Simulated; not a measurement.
# GaSb₀.₇₅As₀.₂₅: bonds in an alloy

A zinc-blende alloy, GaSb₀.₇₅As₀.₂₅, in a cell of 64 atoms, relaxed to a mean lattice constant of 6.100 Å. A PBE calculation by the program (a plane-wave cutoff of 420 eV and 2 × 2 × 2 k-points). The mixed sites were filled at random, and cell and atoms were relaxed.

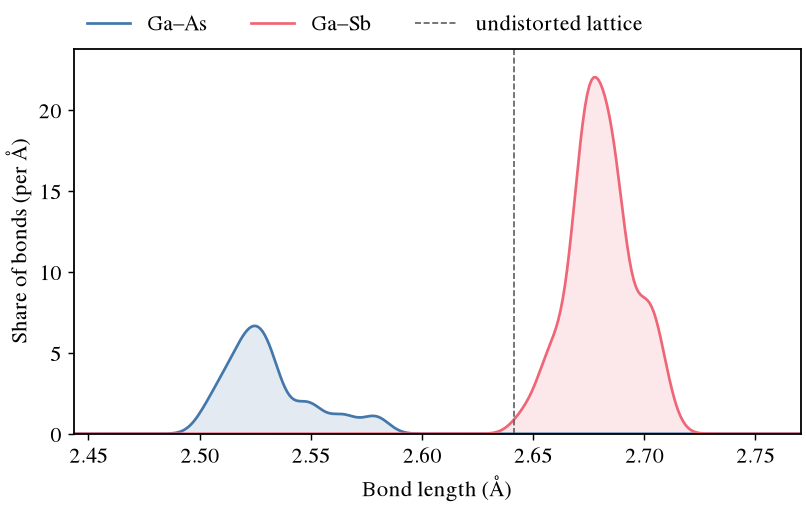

Ga–As bonds average 2.531 Å and Ga–Sb bonds 2.681 Å. On the undistorted lattice of this size all of them would measure 2.641 Å (dashed). Diffraction measures that mean lattice, while each kind of bond stays nearer to its own length. The curves are smoothed by 0.006 Å.

Measured cost: 33 s on 1 × NVIDIA H100 80GB HBM3 with 6 threads of AMD EPYC 7R13 (Zen 3), shared host (cell relaxation, PBE, Ga4Sb3As, 64 atoms, k-mesh 2×2×2, cutoff 420 eV).
